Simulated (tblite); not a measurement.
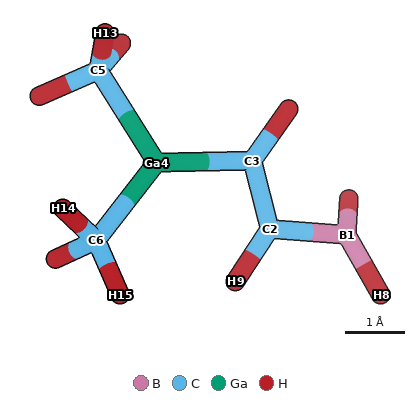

*The structure as given in the input (stick view, seen at a tilt; atoms are numbered from 1 in the order of the input). Sticks mark near contacts.*

Bond lengths as drawn: B–C 1.57 Å, B–H 1.18 to 1.19 Å, C–C 1.31 Å, C–Ga 1.87 to 2.06 Å and C–H 1.09 to 1.11 Å.

# Geometry relaxation of C$_{4}$H$_{10}$BGa (part 1 of 4)

C$_{4}$H$_{10}$BGa, computed with GFN2-xTB geometry optimisation, gas phase (tblite 0.8.0).

It belongs to a series of runs on one base structure; here: H on C replaced by BH2.

The input:
```
{"job": {"kind": "relax", "xc": "GFN2-xTB", "basis": "xTB"}, "charge": 0, "multiplicity": 1}
B      3.275200     0.292700    -0.012500
C      1.776500    -0.184500     0.047500
C      0.888300     0.673800     0.491000
Ga    -0.903600    -0.055000     0.508600
C     -1.899600     1.426500    -0.527200
C     -1.636300    -1.772000     0.482600
H      3.535000     1.168100    -0.770100
H      4.102100    -0.525900     0.178600
H      1.540600    -1.205200    -0.242500
H      1.161500     1.690000     0.786900
H     -2.531100     0.802500    -1.190900
H     -1.337300     2.216900    -1.035200
H     -2.433000     1.775800     0.385100
H     -2.636100    -1.628300     0.899300
H     -1.161400    -2.663800     0.933900
H     -1.748300    -2.002600    -0.587500
```

The first line tells a small driver script what to run in tblite; the rest is the geometry in Å.

Machine: 1 CPU thread, shared host.

Command:
```bash
OMP_NUM_THREADS=1 python <driver script> task.json out
```

Output:
```
step      E/eV     max force
  0    -433.82980    2.924
  1    -434.14845    1.938
  2    -434.35577    1.221
  3    -434.53431    1.152
  4    -434.66258    1.190
  5    -434.74982    0.643
  6    -434.79465    0.485
  7    -434.82454    0.422
  8    -434.84672    0.606
  9    -434.87453    0.642
 10    -434.90272    0.507
 11    -434.92231    0.306
 12    -434.93187    0.230
 13    -434.93974    0.216
 14    -434.95078    0.231
 15    -434.96140    0.259
 16    -434.96935    0.291
 17    -434.97617    0.276
 18    -434.98408    0.230
 19    -434.99275    0.217
 20    -434.99904    0.203
 21    -435.00237    0.158
 22    -435.00494    0.149
 23    -435.00841    0.143
 24    -435.01318    0.213
 25    -435.01838    0.221
 26    -435.02282    0.145
 27    -435.02645    0.152
 28    -435.02977    0.146
 29    -435.03286    0.168
 30    -435.03605    0.170
 31    -435.04004    0.158
 32    -435.04505    0.207
 33    -435.05024    0.190
 34    -435.05468    0.187
 35    -435.05858    0.176
 36    -435.06255    0.163
 37    -435.06753    0.179
 38    -435.07369    0.216
 39    -435.08029    0.223
 40    -435.08669    0.197
 41    -435.09268    0.188
 42    -435.09798    0.171
 43    -435.09928    0.337
 44    -435.10431    0.214
 45    -435.10638    0.204
 46    -435.10887    0.095
 47    -435.11082    0.116
 48    -435.11302    0.150
 49    -435.11507    0.114
 50    -435.11687    0.083
 51    -435.11819    0.070
 52    -435.11910    0.058
 53    -435.11972    0.058
 54    -435.12026    0.059
 55    -435.12086    0.057
 56    -435.12154    0.056
 57    -435.12220    0.059
 58    -435.12271    0.052
 59    -435.12316    0.054
 60    -435.12372    0.065
 61    -435.12435    0.061
 62    -435.12487    0.038
 63    -435.12522    0.043
 64    -435.12550    0.036
 65    -435.12582    0.057
 66    -435.12616    0.049
 67    -435.12647    0.041
 68    -435.12671    0.041
 69    -435.12695    0.046
 70    -435.12726    0.054
 71    -435.12766    0.056
 72    -435.12812    0.061
 73    -435.12861    0.074
 74    -435.12912    0.064
 75    -435.12968    0.069
 76    -435.13026    0.066
 77    -435.13088    0.064
 78    -435.13155    0.082
 79    -435.13225    0.064
 80    -435.13288    0.078
 81    -435.13336    0.049
 82    -435.13374    0.046
 83    -435.13413    0.060
 84    -435.13475    0.089
 85    -435.13531    0.076
 86    -435.13567    0.052
 87    -435.13585    0.027
 88    -435.13597    0.028
 89    -435.13608    0.022
 90    -435.13617    0.017
 91    -435.13622    0.015
 92    -435.13625    0.014
 93    -435.13628    0.013
 94    -435.13631    0.013
 95    -435.13635    0.013
 96    -435.13639    0.015
 97    -435.13643    0.013
 98    -435.13646    0.012
 99    -435.13649    0.015
100    -435.13653    0.018
101    -435.13658    0.019
102    -435.13666    0.017
103    -435.13676    0.020
104    -435.13684    0.020
105    -435.13689    0.019
106    -435.13694    0.020
107    -435.13700    0.019
108    -435.13706    0.017
109    -435.13711    0.017
110    -435.13715    0.020
111    -435.13720    0.024
112    -435.13729    0.024
113    -435.13742    0.023
114    -435.13758    0.026
115    -435.13770    0.024
116    -435.13778    0.022
117    -435.13786    0.021
118    -435.13797    0.032
119    -435.13815    0.043
120    -435.13842    0.050
121    -435.13869    0.045
122    -435.13894    0.032
123    -435.13904    0.079
124    -435.13923    0.039
125    -435.13938    0.022
126    -435.13945    0.018
127    -435.13950    0.013
128    -435.13952    0.013
129    -435.13956    0.017
130    -435.13959    0.014
131    -435.13964    0.015
132    -435.13969    0.020
133    -435.13976    0.022
134    -435.13992    0.027
135    -435.14019    0.035
136    -435.14045    0.063
137    -435.13440    0.346
138    -435.14079    0.043
139    -435.14095    0.044
140    -435.14155    0.048
141    -435.14175    0.043
142    -435.14192    0.036
143    -435.14210    0.037
144    -435.14218    0.043
145    -435.14231    0.028
146    -435.14237    0.022
147    -435.14240    0.015
148    -435.14243    0.013
149    -435.14245    0.013
150    -435.14247    0.014
151    -435.14248    0.010
152    -435.14249    0.007
```

Trajectory as extended XYZ (Å, eV, eV/Å), 50 of the 153 frames kept, from step=0 to step=152:
```
16
Properties=species:S:1:pos:R:3:forces:R:3 step=0 energy=-433.82980
B     3.2752    0.2927   -0.0125   -0.2250  -0.9970  -1.6570
C     1.7765   -0.1845    0.0475    2.8490  -0.0510  -0.6570
C     0.8883    0.6738    0.4910   -0.6800   0.7760   1.6340
Ga   -0.9036   -0.0550    0.5086    0.6100   2.5760  -0.7740
C    -1.8996    1.4265   -0.5272   -0.1330  -1.0990   0.7860
C    -1.6363   -1.7720    0.4826   -0.6200  -2.5400   0.0140
H     3.5350    1.1681   -0.7701   -0.0250   0.0990   0.7210
H     4.1021   -0.5259    0.1786   -0.0010   0.3510   0.4630
H     1.5406   -1.2052   -0.2425   -0.2650  -0.0880   0.2740
H     1.1615    1.6900    0.7869    0.2160  -0.1560  -0.2390
H    -2.5311    0.8025   -1.1909   -0.2190   0.9850   0.1640
H    -1.3373    2.2169   -1.0352   -0.3920  -0.2740   0.2130
H    -2.4330    1.7758    0.3851   -0.4220   0.4870  -1.0370
H    -2.6361   -1.6283    0.8993   -0.2640  -0.4050   0.0000
H    -1.1614   -2.6638    0.9339   -0.2240   0.4010   0.0420
H    -1.7483   -2.0026   -0.5875   -0.2050  -0.0640   0.0530
16
Properties=species:S:1:pos:R:3:forces:R:3 step=3 energy=-434.53431
B     3.2944    0.2329   -0.1286    0.3680  -0.1640  -0.4850
C     1.8480   -0.1633    0.0306   -0.3920  -0.3710  -0.1390
C     0.9370    0.6632    0.5697    0.4210  -0.0730   0.3920
Ga   -0.8878    0.0365    0.4626    0.2320  -1.1140   0.1820
C    -1.9023    1.3847   -0.4949   -0.4620   0.5080  -0.2310
C    -1.6713   -1.8444    0.4763    0.2680   0.6890   0.0550
H     3.5393    1.1865   -0.7252    0.2860   0.5150  -0.0260
H     4.1113   -0.5074    0.2124    0.4070  -0.1490   0.2140
H     1.5319   -1.1924   -0.2139    0.0590   0.2160   0.3310
H     1.1845    1.6964    0.7770    0.3700   0.1560   0.0560
H    -2.5590    0.8667   -1.1868   -0.4420   0.2300  -0.1800
H    -1.3710    2.1857   -1.0126   -0.0230  -0.0660   0.0460
H    -2.4776    1.8186    0.3204   -0.5780   0.4460  -0.1920
H    -2.6579   -1.6656    0.9000   -0.2610  -0.4130   0.0190
H    -1.1607   -2.6715    0.9544   -0.0410  -0.0680   0.0940
H    -1.7664   -2.0177   -0.5939   -0.2120  -0.3420  -0.1360
16
Properties=species:S:1:pos:R:3:forces:R:3 step=6 energy=-434.79465
B     3.3398    0.1861   -0.2433   -0.0190   0.2870   0.3910
C     1.8682   -0.1651    0.0097    0.1650  -0.0110  -0.0260
C     1.0089    0.6494    0.6506   -0.1330   0.0630  -0.2140
Ga   -0.8556    0.0029    0.4485    0.0240  -0.0140   0.0690
C    -1.9538    1.3964   -0.4857   -0.2350   0.1260   0.0030
C    -1.6781   -1.8403    0.4745   -0.0740  -0.1760  -0.0160
H     3.5724    1.2384   -0.6955    0.2560  -0.0690  -0.0810
H     4.1524   -0.5042    0.2472    0.0680   0.0490  -0.2750
H     1.5271   -1.1828   -0.1643    0.0030  -0.2920   0.1150
H     1.2398    1.7082    0.7782    0.2940  -0.1340   0.1430
H    -2.6229    0.9288   -1.2050   -0.1920  -0.0210  -0.1280
H    -1.3866    2.1678   -0.9998    0.1550   0.0820  -0.0640
H    -2.5661    1.8928    0.2620   -0.2930   0.2290   0.0690
H    -2.6874   -1.7314    0.8983    0.1270  -0.1280  -0.0680
H    -1.1680   -2.6759    0.9714   -0.1020   0.2060  -0.1460
H    -1.7979   -2.0621   -0.5990   -0.0450  -0.1960   0.2280
16
Properties=species:S:1:pos:R:3:forces:R:3 step=9 energy=-434.87453
B     3.3521    0.2120   -0.2186    0.0310   0.0030   0.1140
C     1.8811   -0.1744    0.0057    0.0100  -0.0920   0.1570
C     1.0179    0.6489    0.6375    0.0420  -0.0570  -0.1810
Ga   -0.8530   -0.0097    0.4523   -0.3600   0.4970  -0.1900
C    -2.0015    1.4222   -0.4853    0.0090  -0.0120   0.0570
C    -1.6864   -1.8466    0.4709   -0.0270  -0.0090  -0.0240
H     3.6185    1.2463   -0.7005    0.0660  -0.0880   0.0390
H     4.1770   -0.4985    0.2181    0.0550   0.0530  -0.1490
H     1.5334   -1.2100   -0.1345    0.2060   0.1370   0.0040
H     1.2963    1.6927    0.7991    0.0870  -0.1340   0.0370
H    -2.6636    0.9462   -1.2233    0.0750   0.1610   0.1330
H    -1.3759    2.1689   -1.0009   -0.2180  -0.1790   0.1530
H    -2.6279    1.9429    0.2501    0.0130   0.0370  -0.2140
H    -2.6865   -1.7656    0.8929   -0.1780   0.0340   0.1070
H    -1.1752   -2.6613    0.9639    0.2210  -0.2100   0.1670
H    -1.8137   -2.1050   -0.5797   -0.0310  -0.1410  -0.2100
16
Properties=species:S:1:pos:R:3:forces:R:3 step=12 energy=-434.93187
B     3.3694    0.2275   -0.1954    0.1080  -0.1490  -0.0860
C     1.9046   -0.1878    0.0202    0.0470   0.0530   0.1640
C     1.0268    0.6434    0.6135   -0.1480  -0.0180  -0.0250
Ga   -0.8891    0.0341    0.4332   -0.1630  -0.1570  -0.0050
C    -2.0462    1.4414   -0.4756   -0.0700   0.0530   0.0030
C    -1.6985   -1.8628    0.4650    0.0420   0.0470  -0.0020
H     3.6641    1.2448   -0.6956   -0.1030  -0.0080   0.0750
H     4.2086   -0.4883    0.1795    0.1700  -0.0970   0.0230
H     1.5627   -1.2208   -0.1088    0.1830   0.0470  -0.1310
H     1.3556    1.6641    0.8193   -0.0980  -0.0270  -0.0490
H    -2.6950    0.9821   -1.2262   -0.0220  -0.0110  -0.0040
H    -1.3913    2.1528   -0.9855   -0.0540   0.0900  -0.0030
H    -2.6852    1.9963    0.2130   -0.0150   0.0750  -0.0060
H    -2.7026   -1.7950    0.8987    0.0470   0.0230   0.0200
H    -1.1597   -2.6643    0.9742    0.0580   0.0930   0.0260
H    -1.8318   -2.1587   -0.5819    0.0180  -0.0130   0.0020
16
Properties=species:S:1:pos:R:3:forces:R:3 step=16 energy=-434.96935
B     3.4045    0.2027   -0.1887    0.0100   0.0330   0.1590
C     1.9326   -0.1864    0.0683    0.0780  -0.0610  -0.1050
C     0.9975    0.6327    0.5860    0.1250  -0.0820  -0.0140
Ga   -0.9454    0.0328    0.4181    0.2370   0.0820  -0.0410
C    -2.0853    1.4663   -0.4709   -0.0160   0.0370  -0.0180
C    -1.6989   -1.8670    0.4601   -0.0400  -0.0570   0.0020
H     3.6639    1.2371   -0.6744   -0.0070  -0.0340   0.0280
H     4.2684   -0.5080    0.1559   -0.0020  -0.0490  -0.0680
H     1.6290   -1.2168   -0.1291    0.0080  -0.0740  -0.0020
H     1.3522    1.6398    0.8198   -0.2890   0.0360   0.0020
H    -2.7197    0.9995   -1.2286   -0.0820   0.0300  -0.0190
H    -1.4157    2.1662   -0.9773   -0.0090   0.0610  -0.0380
H    -2.7236    2.0463    0.1939   -0.0790   0.0230   0.0500
H    -2.6982   -1.8045    0.9074    0.0330  -0.0500  -0.0080
H    -1.1331   -2.6399    0.9868    0.0170   0.1030  -0.0110
H    -1.8358   -2.1919   -0.5797    0.0170   0.0020   0.0820
16
Properties=species:S:1:pos:R:3:forces:R:3 step=19 energy=-434.99275
B     3.4319    0.1944   -0.1565    0.0610   0.0330  -0.0140
C     1.9610   -0.1973    0.0820   -0.0390  -0.0710  -0.0490
C     0.9979    0.6116    0.5645    0.1080  -0.0760   0.0010
Ga   -0.9449    0.0377    0.4014   -0.0870   0.1120  -0.1640
C    -2.1157    1.4919   -0.4716    0.0290   0.0030   0.0260
C    -1.7018   -1.8692    0.4584    0.0810   0.1970   0.0360
H     3.6644    1.2274   -0.6559    0.0740   0.0180   0.0690
H     4.3076   -0.5304    0.1286   -0.0640   0.0020  -0.0140
H     1.6736   -1.2288   -0.1421   -0.0120  -0.0190   0.0600
H     1.3013    1.6301    0.8205   -0.1150  -0.0120  -0.0290
H    -2.7497    1.0159   -1.2328    0.0420   0.1250   0.1090
H    -1.4336    2.1872   -0.9796   -0.1480  -0.0260   0.0180
H    -2.7610    2.0811    0.1905    0.0890  -0.1270  -0.0830
H    -2.6915   -1.8200    0.9129   -0.1270  -0.0290   0.0680
H    -1.1113   -2.6074    0.9942    0.1110  -0.0760   0.0880
H    -1.8359   -2.2153   -0.5667   -0.0060  -0.0550  -0.1220
16
Properties=species:S:1:pos:R:3:forces:R:3 step=22 energy=-435.00494
B     3.4495    0.1898   -0.1441   -0.0350   0.0060  -0.0520
C     1.9775   -0.2076    0.0843   -0.0180   0.0090  -0.0030
C     1.0031    0.5933    0.5548   -0.1000  -0.0240  -0.0320
Ga   -0.9505    0.0515    0.3755   -0.0410  -0.0800  -0.0600
C    -2.1261    1.5026   -0.4691    0.0320  -0.0050  -0.0160
C    -1.6990   -1.8605    0.4602   -0.0150  -0.0200   0.0000
H     3.6713    1.2255   -0.6369    0.1130   0.0750   0.0620
H     4.3229   -0.5436    0.1148   -0.0170  -0.0150   0.0160
H     1.6959   -1.2382   -0.1441   -0.0130  -0.0460   0.0610
H     1.2606    1.6234    0.8157    0.0570  -0.0500  -0.0470
H    -2.7629    1.0355   -1.2262   -0.0340   0.0020  -0.0160
H    -1.4567    2.1994   -0.9812   -0.0200   0.0830  -0.0480
H    -2.7727    2.0879    0.1849    0.0110  -0.0340   0.0930
H    -2.6942   -1.8304    0.9203    0.0670  -0.0110  -0.0130
H    -1.0917   -2.5907    1.0038   -0.0120   0.0900  -0.0270
H    -1.8346   -2.2290   -0.5650    0.0250   0.0200   0.0820
16
Properties=species:S:1:pos:R:3:forces:R:3 step=25 energy=-435.01838
B     3.4593    0.1912   -0.1402   -0.0610  -0.0370   0.0020
C     1.9836   -0.2197    0.0831    0.0220   0.0350  -0.0190
C     0.9881    0.5688    0.5339   -0.0260   0.0280  -0.0460
Ga   -0.9688    0.0485    0.3313    0.1680   0.0120   0.0710
C    -2.1282    1.5148   -0.4720   -0.0760   0.0590  -0.0890
C    -1.6952   -1.8463    0.4637   -0.0820  -0.2040  -0.0220
H     3.7088    1.2407   -0.6011   -0.0020  -0.0390   0.1060
H     4.3274   -0.5590    0.1030   -0.0600   0.0270  -0.0070
H     1.7137   -1.2591   -0.1288    0.0390   0.0210   0.0190
H     1.2308    1.6026    0.7978    0.0660  -0.0370  -0.0780
H    -2.7805    1.0576   -1.2191   -0.0860  -0.0540  -0.0970
H    -1.4894    2.2311   -0.9939    0.0350   0.0830  -0.0150
H    -2.7733    2.0768    0.2019    0.0110   0.0140   0.1480
H    -2.6871   -1.8421    0.9284    0.0250   0.0210   0.0090
H    -1.0696   -2.5571    1.0108    0.0250   0.0760   0.0100
H    -1.8273   -2.2397   -0.5511    0.0010  -0.0060   0.0090
16
Properties=species:S:1:pos:R:3:forces:R:3 step=28 energy=-435.02977
B     3.4686    0.1882   -0.1308    0.0060  -0.0090   0.0310
C     1.9948   -0.2303    0.0829   -0.0060  -0.0260  -0.0250
C     0.9776    0.5468    0.5048    0.1130   0.0460  -0.0140
Ga   -0.9735    0.0485    0.2952   -0.0660   0.0390   0.0150
C    -2.1484    1.5382   -0.4844   -0.0250  -0.0180  -0.0130
C    -1.6993   -1.8513    0.4639    0.0430   0.0600  -0.0070
H     3.7450    1.2485   -0.5511   -0.0890  -0.0340   0.0920
H     4.3324   -0.5729    0.0853   -0.0370  -0.0230   0.0090
H     1.7440   -1.2773   -0.1127    0.0280   0.0190  -0.0350
H     1.2115    1.5783    0.7725    0.0710   0.0980  -0.0810
H    -2.8138    1.0789   -1.2242   -0.0190   0.0530  -0.0030
H    -1.5212    2.2708   -1.0051   -0.0660  -0.0040   0.0430
H    -2.7804    2.0762    0.2291    0.0900  -0.0520  -0.0140
H    -2.6813   -1.8558    0.9397   -0.0590   0.0020   0.0410
H    -1.0403   -2.5161    1.0223    0.0430  -0.0530   0.0470
H    -1.8233   -2.2617   -0.5397   -0.0290  -0.0970  -0.0860
```

Time and hardware: the GFN2-xTB geometry optimisation behind this (16 atoms in its input) took 2.5 s on one thread of Intel Xeon at 2.5 GHz, with a peak memory of 0.18 GiB. The machine was shared, so the time is rough.
